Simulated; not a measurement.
# Layer-resolved density of states of CaTiO₃ (001), CaO faces, 5 units

The density of states of CaTiO₃ (001), CaO faces, 5 units, projected onto the atoms of each layer (PBE, 8 × 8 k-points in the plane). Symbols along the top name the layers, the dashed line is the valence edge. The brightest or darkest 1 % of values share one colour.

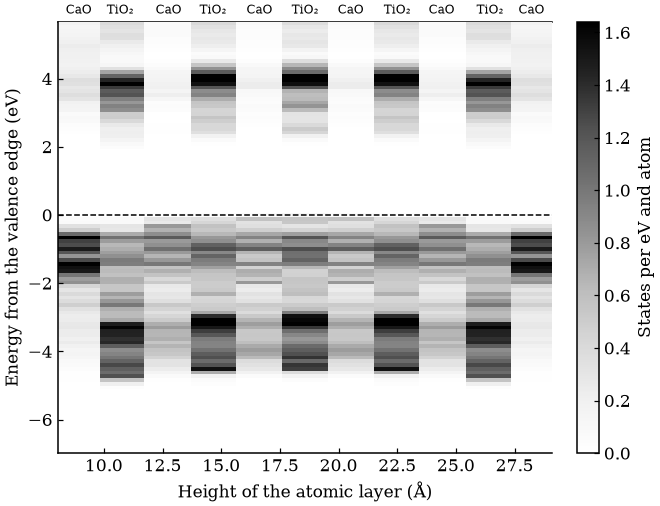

On this mesh of k-points the gap is 1.82 eV, and no layer has states in it. In the top 1 eV of the valence band the CaO layers at 8.9 and 28.2 Å have the most states per atom (0.77 per eV), in the lowest 1 eV of the conduction band the TiO₂ layers at 14.7, 18.6 and 22.5 Å (0.22). Only some of the empty bands were computed, so the map stops below the last of them and may lack states near its top.

Cost of the run (relaxation of atoms and DOS, PBE, Ca6Ti5O16, 27 atoms, k-mesh 8×8×1, cutoff 420 eV): 6.6 min of wall time on 4 threads of Arm Neoverse V1, shared host.
